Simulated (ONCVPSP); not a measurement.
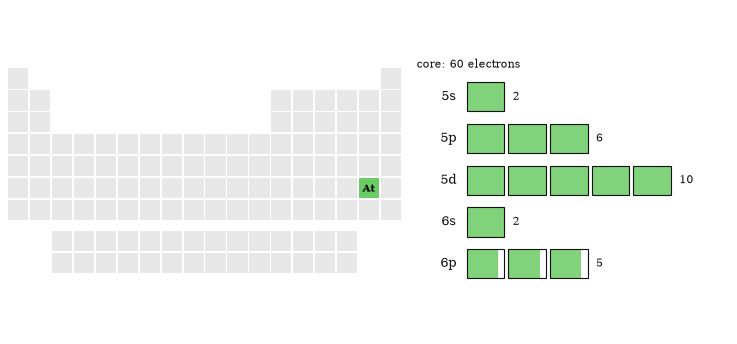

Left, the place of astatine in the periodic table; right, the valence shells of the reference configuration: a box for each of the 2l + 1 orbitals, shaded by the share of the shell that is filled, with the electron count at the right.

# At: pseudopotential generation (part 1 of 2)

- system: astatine (At, Z = 85), core [Kr] 4d10 4f14, reference valence 5s2 5p6 5d10 6s2 6p5, valence charge 25.
- method: ONCV potential, PBE, fully relativistic, made with ONCVPSP 4.0.1

Summary:

- outcome: generated, with a ghost state; the pseudo-atom misses its reference levels by up to 0.19 eV (5p)
- reference test: the pseudo-atom misses its own reference levels by up to 0.19 eV
- cutoffs needed: 37 Ha and 94 Ha (the cutoffs at which the residual kinetic energy of the hardest occupied pseudo-wave falls to 1 and 0.1 mHa per electron)
- ghost test: GHOST(-) flagged for p1/2 at -115.2 eV; no localised positive-energy state flagged
- largest excitation error: -4.2 meV (all-electron minus pseudo) for 5s2 5p6 5d10 6s1 6p5, out of 4 test configurations
- rms error of d²Exc/dni dnj: 9.08 mHa without and 3.33 mHa with the model core
- range over which the phases arctan(r R′/R) at the test radius agree within 0.05 rad (a looser test near the poles than one of phase shifts): s: over the whole range computed; p3/2: over the whole range computed; p1/2: between about -3.9 and 1.5 Ha; d5/2: over the whole range computed; d3/2: over the whole range computed; f7/2: from about -6.9 Ha upwards; f5/2: from about -7.1 Ha upwards
- hardware: 1 CPU thread, shared host
- wall time: 8 s

Notes:

The potential has a bound ghost state, so it can't be used as it stands. Warnings of the program, in the generation or the tests: wellstate: negative energy specified for n= 6 l= 2.

Input:
```
# ATOM AND REFERENCE CONFIGURATION
# atsym  z   nc   nv     iexc    psfile
  At 85.00   10    5        4      upf
#
#   n    l    f
    1    0    2.00
    2    0    2.00
    2    1    6.00
    3    0    2.00
    3    1    6.00
    3    2   10.00
    4    0    2.00
    4    1    6.00
    4    2   10.00
    4    3   14.00
    5    0    2.00
    5    1    6.00
    5    2   10.00
    6    0    2.00
    6    1    5.00
#
# PSEUDOPOTENTIAL AND OPTIMIZATION
# lmax
    3
#
#   l,   rc,      ep,       ncon, nbas, qcut
    0    1.35    0.00    3    7    7.90
    1    1.35    0.00    5    9    9.10
    2    1.45    0.00    4    8    9.20
    3    1.45    0.45    4    7    6.90
#
# LOCAL POTENTIAL
# lloc, lpopt,  rc(5),   dvloc0
    4    5    1.30    6.00
#
# VANDERBILT-KLEINMAN-BYLANDER PROJECTORs
# l, nproj, debl
    0    2    2.70
    1    2    1.60
    2    2    0.60
    3    1    3.90
#
# MODEL CORE CHARGE
# icmod, fcfact, rcfact
    2    0.30    0.90
#
# LOG DERIVATIVE ANALYSIS
# epsh1, epsh2, depsh
   -8.00    5.00    0.04
#
# OUTPUT GRID
# rlmax, drl
    6.00    0.01
#
# TEST CONFIGURATIONS
# ncnf
    4
# nvcnf
#   n    l    f
    5
    5    0    2.00
    5    1    6.00
    5    2   10.00
    6    0    2.00
    6    1    4.00
#
    5
    5    0    2.00
    5    1    6.00
    5    2   10.00
    6    0    2.00
    6    1    3.00
#
    5
    5    0    2.00
    5    1    6.00
    5    2   10.00
    6    0    2.00
    6    1    2.00
#
    5
    5    0    2.00
    5    1    6.00
    5    2   10.00
    6    0    1.00
    6    1    5.00
#
```

Launched with:
```bash
oncvpspr.x < At.dat > At.out
```

The program's output (extracts):
```
ONCVPSP  (Optimized Norm-Conservinng Vanderbilt PSeudopotential)
relativistic version 4.0.1

#   n    l    f        energy (Ha)
    1    0    2.00    -3.5190512D+03
    2    0    2.00    -6.3733123D+02
    2    1    6.00    -5.1719035D+02    -6.1276679D+02
    3    0    2.00    -1.5546750D+02
    3    1    6.00    -1.2282496D+02    -1.4437183D+02
    3    2   10.00    -1.0029304D+02    -1.0482203D+02
    4    0    2.00    -3.6608324D+01
    4    1    6.00    -2.6363964D+01    -3.1744648D+01
    4    2   10.00    -1.7495770D+01    -1.8498715D+01
    4    3   14.00    -7.0090931D+00    -7.2477104D+00
    5    0    2.00    -6.8249729D+00
    5    1    6.00    -3.9942651D+00    -5.0896542D+00
    5    2   10.00    -1.3886953D+00    -1.5324458D+00
    6    0    2.00    -7.0694172D-01
    6    1    5.00    -2.1647346D-01    -3.2533481D-01

Reference configufation results
  iterations    25
  all-electron total energy (Ha)   -2.29276383D+04

Begin loop to  construct optimized pseudo wave functions
and semi-local pseudopoentials for all angular momenta

Calculating optimized projector #   1

 for l=   0

    Fraction of norm inside rc  0.975160
    Optimizing pswf for qcut=   7.89 a_B^-1,  ecut=  31.09 Ha
    Residual kinetic energy error=  5.19D-05 Ha

    Energy error per electron        Cutoff
         Ha          eV             Ha
         0.01000     0.27211       17.79
         0.00100     0.02721       24.74
         0.00010     0.00272       29.65
         0.00001     0.00027       87.06

Calculating optimized projector #   2

 for l=   0

    Fraction of norm inside rc  0.147087
    Optimizing pswf for qcut=   7.89 a_B^-1,  ecut=  31.09 Ha
    Residual kinetic energy error=  1.92D-04 Ha

    Energy error per electron        Cutoff
         Ha          eV             Ha
         0.01000     0.27211       19.23
         0.00100     0.02721       26.79
         0.00010     0.00272       40.94
         0.00001     0.00027      104.03

Calculating optimized projector #   1

 for l=   1

    Fraction of norm inside rc  0.913996
    Optimizing pswf for qcut=   9.09 a_B^-1,  ecut=  41.33 Ha
    Residual kinetic energy error=  3.37D-04 Ha

    Energy error per electron        Cutoff
         Ha          eV             Ha
         0.01000     0.27211       27.88
         0.00100     0.02721       37.05
         0.00010     0.00272       93.79
         0.00001     0.00027      145.70

Calculating optimized projector #   2

 for l=   1

    Fraction of norm inside rc  0.047977
    Optimizing pswf for qcut=   9.09 a_B^-1,  ecut=  41.33 Ha
    Residual kinetic energy error=  1.18D-04 Ha

    Energy error per electron        Cutoff
         Ha          eV             Ha
         0.01000     0.27211       13.74
         0.00100     0.02721       33.00
         0.00010     0.00272       42.43
         0.00001     0.00027       99.08

Calculating optimized projector #   1

 for l=   1

    Fraction of norm inside rc  0.955893
    Optimizing pswf for qcut=   9.09 a_B^-1,  ecut=  41.33 Ha
    Residual kinetic energy error=  1.99D-04 Ha

    Energy error per electron        Cutoff
         Ha          eV             Ha
         0.01000     0.27211       18.61
         0.00100     0.02721       33.13
         0.00010     0.00272       76.29
         0.00001     0.00027      143.33

Calculating optimized projector #   2

 for l=   1

    Fraction of norm inside rc  0.076997
    Optimizing pswf for qcut=   9.09 a_B^-1,  ecut=  41.33 Ha
    Residual kinetic energy error=  1.52D-04 Ha

    Energy error per electron        Cutoff
         Ha          eV             Ha
         0.01000     0.27211       16.60
         0.00100     0.02721       30.24
         0.00010     0.00272       44.26
         0.00001     0.00027      144.83

WARNING wellstate: negative energy specified for n= 6 l=  2
WARNING scattering state with energy  0.25000000
WARNING will be used for the first projector

   Wellstate for l =  2  n =  6 kap= -3
     eigenvalue =   0.2500
     asymptotic potential =   0.7500
     half-point radius =  5.5399

Calculating optimized projector #   1

 for l=   2

    Fraction of norm inside rc  0.799263
    Optimizing pswf for qcut=   9.21 a_B^-1,  ecut=  42.42 Ha
    Residual kinetic energy error=  8.10D-07 Ha

    Energy error per electron        Cutoff
         Ha          eV             Ha
         0.01000     0.27211       24.16
         0.00100     0.02721       29.94
         0.00010     0.00272       34.81
         0.00001     0.00027       38.69

Calculating optimized projector #   2

 for l=   2

    Fraction of norm inside rc  0.037473
    Optimizing pswf for qcut=   9.21 a_B^-1,  ecut=  42.42 Ha
    Residual kinetic energy error=  1.66D-07 Ha

    Energy error per electron        Cutoff
         Ha          eV             Ha
         0.01000     0.27211       17.92
         0.00100     0.02721       24.86
         0.00010     0.00272       30.38
         0.00001     0.00027       35.05

   Wellstate for l =  2  n =  6 kap=  2
     eigenvalue =  -0.9324

Calculating optimized projector #   1

 for l=   2

    Fraction of norm inside rc  0.825712
    Optimizing pswf for qcut=   9.21 a_B^-1,  ecut=  42.42 Ha
    Residual kinetic energy error=  3.08D-06 Ha

    Energy error per electron        Cutoff
         Ha          eV             Ha
         0.01000     0.27211       25.61
         0.00100     0.02721       31.55
         0.00010     0.00272       36.56
         0.00001     0.00027       40.34

Calculating optimized projector #   2

 for l=   2

    Fraction of norm inside rc  0.035495
    Optimizing pswf for qcut=   9.21 a_B^-1,  ecut=  42.42 Ha
    Residual kinetic energy error=  3.77D-07 Ha

    Energy error per electron        Cutoff
         Ha          eV             Ha
         0.01000     0.27211       18.99
         0.00100     0.02721       26.13
         0.00010     0.00272       32.00
         0.00001     0.00027       36.90

   Wellstate for l =  3  n =  5 kap= -4
     eigenvalue =   0.4500
     asymptotic potential =   0.9500
     half-point radius =  5.7714

Calculating optimized projector #   1

 for l=   3

    Fraction of norm inside rc  0.059785
    Optimizing pswf for qcut=   6.91 a_B^-1,  ecut=  23.86 Ha
    Residual kinetic energy error=  1.37D-03 Ha

    Energy error per electron        Cutoff
         Ha          eV             Ha
         0.01000     0.27211       16.75
         0.00100     0.02721       25.36
         0.00010     0.00272       79.15
         0.00001     0.00027       95.37

   Wellstate for l =  3  n =  5 kap=  3
     eigenvalue =   0.4500

Calculating optimized projector #   1

 for l=   3

    Fraction of norm inside rc  0.063412
    Optimizing pswf for qcut=   6.91 a_B^-1,  ecut=  23.86 Ha
    Residual kinetic energy error=  1.57D-03 Ha

    Energy error per electron        Cutoff
         Ha          eV             Ha
         0.01000     0.27211       17.25
         0.00100     0.02721       26.04
         0.00010     0.00272       80.38
         0.00001     0.00027       96.09

Construct Vanderbilt / Kleinmman-Bylander projectors

B matrix Hermiticity error, ll=  0  kap= -1
   1   2    1.9987D-03

  Orthonormal projector coefficients  6.3044E+00 -2.0178E+00

B matrix Hermiticity error, ll=  1  kap= -2
   1   2    7.4163D-04

  Orthonormal projector coefficients  8.8605E+00 -2.0843E+00

B matrix Hermiticity error, ll=  1  kap=  1
   1   2    1.1700D-03

  Orthonormal projector coefficients -2.6092E+01 -3.2924E+00

B matrix Hermiticity error, ll=  2  kap= -3
   1   2    2.0377D-04

  Orthonormal projector coefficients -2.6633E+00 -7.1376E-01

B matrix Hermiticity error, ll=  2  kap=  2
   1   2    2.2582D-04

  Orthonormal projector coefficients -3.1335E+00 -6.4397E-01

 Orthonormal scalar projector coefficients, l =  1
 -5.4816E+00  2.0223E+00 -1.8159E+00 -1.9085E-03

 Orthonormal spin-orbit projector coefficients, l =  1
  2.2213E+01  1.8041E+00  1.2161E-01 -3.1532E-02

 Orthonormal scalar projector coefficients, l =  2
 -2.8475E+00 -6.6563E-01 -2.4039E-02 -6.4658E-05

 Orthonormal spin-orbit projector coefficients, l =  2
  2.3222E-01 -1.1397E-01  4.3082E-02 -1.1483E-03

 Orthonormal scalar projector coefficients, l =  3
 -3.3048E+00 -5.7070E-05

 Orthonormal spin-orbit projector coefficients, l =  3
  2.0805E-02 -3.0218E-03

Model core correction analysis
  based on d2Exc/dn_idn_j

d2excae - all-electron derivatives

   -2.658852D-02   -2.251408D-02   -1.439252D-02   -2.469045D-03
   -1.408789D-03
   -2.251412D-02   -2.124807D-02   -1.608176D-02   -3.003284D-03
   -1.429677D-03
   -1.439256D-02   -1.608178D-02   -1.619827D-02   -6.489497D-03
   -2.874986D-03
   -2.469046D-03   -3.003257D-03   -6.489412D-03   -1.654734D-02
   -1.227392D-02
   -1.408799D-03   -1.429676D-03   -2.874962D-03   -1.227392D-02
   -1.367744D-02

d2excps - pseudofunction derivatives with no core correction

   -6.042135D-02   -3.507497D-02   -2.093819D-02   -7.255051D-03
   -2.752402D-03
   -3.507620D-02   -3.369478D-02   -2.449655D-02   -4.403767D-03
   -2.269377D-03
   -2.093833D-02   -2.449668D-02   -2.339950D-02   -8.756254D-03
   -3.895957D-03
   -7.258731D-03   -4.403688D-03   -8.756015D-03   -2.262097D-02
   -1.650127D-02
   -2.752786D-03   -2.269387D-03   -3.895861D-03   -1.650110D-02
   -1.875815D-02

rms 2nd derivative error    9.077284E-03

amplitude prefactor, scale prefactor
    9.9986    1.1781

d2excps - pseudofunction derivatives with core correction

   -2.761869D-02   -2.477019D-02   -1.700136D-02   -2.646083D-03
   -1.467591D-03
   -2.477010D-02   -2.786154D-02   -2.210349D-02   -3.227252D-03
   -1.634472D-03
   -1.700133D-02   -2.210353D-02   -2.252904D-02   -8.326903D-03
   -3.620695D-03
   -2.646042D-03   -3.227142D-03   -8.326661D-03   -2.194181D-02
   -1.634299D-02
   -1.467593D-03   -1.634457D-03   -3.620598D-03   -1.634282D-02
   -1.868898D-02

rms 2nd derivative error    3.326489E-03

Pseudoatom total energy -265.375685

Diagnostic tests using Vanderbilt-Kleinman-Bylander pseudopotentials
  relativistic with J = L +/- 1/2 projectors

   l  kap   rcore       rmatch      e in        delta e    norm test   slope test

   0  -1   1.3545133   1.3956393  -6.8249729   0.0000464   1.0005526   1.0005208
   0  -1   1.3545133   1.3956393  -0.7069417   0.0000392   1.0000911   1.0000002

   1  -2   1.3545133   1.3956393  -3.9942651   0.0000020   1.0002944   1.0003105
   1   1   1.3545133   1.3956393  -5.0896542  -0.0071540   1.0321049   1.0310271
   1  -2   1.3545133   1.3956393  -0.2164735   0.0000123   1.0000904   1.0000747
   1   1   1.3545133   1.3956393  -0.3253348   0.0000892   1.0005287   1.0003179

   2  -3   1.4553219   1.4995086  -1.3886953  -0.0000959   1.0002321   1.0002308
   2   2   1.4553219   1.4995086  -1.5324458  -0.0000311   1.0002471   1.0002323
   2  -3   1.4553219   1.4995086   0.2500000  -0.0001336   1.0004574   1.0004574
   2   2   1.4553219   1.4995086   0.2388508  -0.0000439   1.0004605   1.0004605

   3  -4   1.4553219   1.4995086   0.4500000   0.0000327   1.0000051   1.0000051
   3   3   1.4553219   1.4995086   0.4480560   0.0000523   1.0000103   1.0000103

Diagnostic tests using Vanderbilt-Kleinman-Bylander pseudopotentials
  relativistic with scalar and spin-orbit non-local projectors

   l  kap   rcore       rmatch      e in        delta e    norm test   slope test

   0  -1   1.3545133   1.3956393  -6.8249729   0.0000464   1.0005526   1.0005208
   0  -1   1.3545133   1.3956393  -0.7069417   0.0000392   1.0000911   1.0000002

   1  -2   1.3545133   1.3956393  -3.9942651   0.0000020   1.0002944   1.0003105
   1   1   1.3545133   1.3956393  -5.0896542  -0.0071536   1.0321046   1.0310269
   1  -2   1.3545133   1.3956393  -0.2164735   0.0000126   1.0000922   1.0000747
   1   1   1.3545133   1.3956393  -0.3253348   0.0000902   1.0005315   1.0003167

   2  -3   1.4553219   1.4995086  -1.3886953  -0.0000959   1.0002321   1.0002308
   2   2   1.4553219   1.4995086  -1.5324458  -0.0000311   1.0002470   1.0002323
   2  -3   1.4553219   1.4995086   0.2500000  -0.0001331   1.0004570   1.0004570
   2   2   1.4553219   1.4995086   0.2388508  -0.0000432   1.0004601   1.0004601

   3  -4   1.4553219   1.4995086   0.4500000   0.0000592   1.0000044   1.0000044
   3   3   1.4553219   1.4995086   0.4480560   0.0000789   1.0000096   1.0000096

Ghost test for J = L + 1/2

 Testing for bound ghosts
   n   l    E NL Schr. Eq   E Basis Diag.   E Cutoff

   1   0       -6.824927       -6.824952    104.37
   2   0       -0.706903       -0.687760    104.37

   2   1       -3.994263       -3.994262    216.80
   3   1       -0.216461       -0.110932    216.80

   3   2       -1.388791       -1.388695    163.17

 Testing for highly-localized positive-energy ghosts
       l    <radius>/rc     E Basis Diag.   E Cutoff

Ghost test for J = L - 1/2

 Testing for bound ghosts
   n   l    E NL Schr. Eq   E Basis Diag.   E Cutoff

   1   0       -6.824927       -6.824952    104.37
   2   0       -0.706903       -0.687760    104.37

   2   1       -5.096808       -5.096798    216.80
       1                       -4.234664    216.80  WARNING - GHOST(-)
   3   1       -0.325246       -0.265360    216.80

   3   2       -1.532477       -1.532419    163.17

 Testing for highly-localized positive-energy ghosts
       l    <radius>/rc     E Basis Diag.   E Cutoff

Test configuration 0

   n   l kap    f        eae           eps        diff
   1   0  -1  2.0000-3519.05121275
   2   0  -1  2.0000 -637.33122823
   2   1  -2  4.0000 -517.19035375
   2   1   1  2.0000 -612.76679371
   3   0  -1  2.0000 -155.46750179
   3   1  -2  4.0000 -122.82495921
   3   1   1  2.0000 -144.37182701
   3   2  -3  6.0000 -100.29304121
   3   2   2  4.0000 -104.82203475
   4   0  -1  2.0000  -36.60832367
   4   1  -2  4.0000  -26.36396444
   4   1   1  2.0000  -31.74464800
   4   2  -3  6.0000  -17.49577002
   4   2   2  4.0000  -18.49871518
   4   3  -4  8.0000   -7.00909311
   4   3   3  6.0000   -7.24771038
   5   0  -1  2.0000   -6.82497290   -6.82492651    4.64E-05
   5   1  -2  4.0000   -3.99426510   -3.99426311    1.99E-06
   5   1   1  2.0000   -5.08965420   -5.09680816   -7.15E-03
   5   2  -3  6.0000   -1.38869534   -1.38879119   -9.59E-05
   5   2   2  4.0000   -1.53244576   -1.53247685   -3.11E-05
   6   0  -1  2.0000   -0.70694172   -0.70690251    3.92E-05
   6   1  -2  3.3333   -0.21647346   -0.21646119    1.23E-05
   6   1   1  1.6667   -0.32533481   -0.32524564    8.92E-05

    Total energies and differences
      AE_ref= -2.29276383E+04  AE_tst= -2.29276383E+04  dif=  0.00E+00
      PS_ref= -2.65375685E+02  PS_tst= -2.65375685E+02  dif=  0.00E+00
      PSP excitation error=  0.00E+00

Test configuration 1

   n   l kap    f        eae           eps        diff
   1   0  -1  2.0000-3519.38626789
   2   0  -1  2.0000 -637.66502320
   2   1  -2  4.0000 -517.52419014
   2   1   1  2.0000 -613.10080166
   3   0  -1  2.0000 -155.80081126
   3   1  -2  4.0000 -123.15825887
   3   1   1  2.0000 -144.70517732
   3   2  -3  6.0000 -100.62632774
   3   2   2  4.0000 -105.15533638
   4   0  -1  2.0000  -36.94129808
   4   1  -2  4.0000  -26.69687714
   4   1   1  2.0000  -32.07762355
   4   2  -3  6.0000  -17.82863226
   4   2   2  4.0000  -18.83160067
   4   3  -4  8.0000   -7.34189569
   4   3   3  6.0000   -7.58052548
   5   0  -1  2.0000   -7.15680681   -7.15714301   -3.36E-04
   5   1  -2  4.0000   -4.32576920   -4.32590298   -1.34E-04
   5   1   1  2.0000   -5.42138643   -5.42867168   -7.29E-03
   5   2  -3  6.0000   -1.71859665   -1.71873245   -1.36E-04
   5   2   2  4.0000   -1.86269992   -1.86278085   -8.09E-05
   6   0  -1  2.0000   -1.01896609   -1.01895041    1.57E-05
   6   1  -2  2.6667   -0.49832733   -0.49831505    1.23E-05
   6   1   1  1.3333   -0.62176171   -0.62169184    6.99E-05

    Total energies and differences
      AE_ref= -2.29276383E+04  AE_tst= -2.29272451E+04  dif=  3.93E-01
      PS_ref= -2.65375685E+02  PS_tst= -2.64982565E+02  dif=  3.93E-01
      PSP excitation error=  3.67E-05

Test configuration 2

   n   l kap    f        eae           eps        diff
   1   0  -1  2.0000-3519.76703606
   2   0  -1  2.0000 -638.04362224
   2   1  -2  4.0000 -517.90286312
   2   1   1  2.0000 -613.47977362
   3   0  -1  2.0000 -156.17850493
   3   1  -2  4.0000 -123.53593287
   3   1   1  2.0000 -145.08294710
   3   2  -3  6.0000 -101.00399118
   3   2   2  4.0000 -105.53302893
   4   0  -1  2.0000  -37.31832532
   4   1  -2  4.0000  -27.07378004
   4   1   1  2.0000  -32.45465283
   4   2  -3  6.0000  -18.20544104
   4   2   2  4.0000  -19.20845553
   4   3  -4  8.0000   -7.71859107
   4   3   3  6.0000   -7.95724579
   5   0  -1  2.0000   -7.53156352   -7.53258097   -1.02E-03
   5   1  -2  4.0000   -4.69978517   -4.70013023   -3.45E-04
   5   1   1  2.0000   -5.79590955   -5.80339553   -7.49E-03
   5   2  -3  6.0000   -2.08969271   -2.08987770   -1.85E-04
   5   2   2  4.0000   -2.23440294   -2.23454859   -1.46E-04
   6   0  -1  2.0000   -1.36389614   -1.36393865   -4.25E-05
   6   1  -2  2.0000   -0.81030894   -0.81030990   -9.59E-07
   6   1   1  1.0000   -0.94914007   -0.94911072    2.94E-05

    Total energies and differences
      AE_ref= -2.29276383E+04  AE_tst= -2.29265493E+04  dif=  1.09E+00
      PS_ref= -2.65375685E+02  PS_tst= -2.64286736E+02  dif=  1.09E+00
      PSP excitation error=  5.79E-05

Test configuration 3
```

(Continued in part 2.)
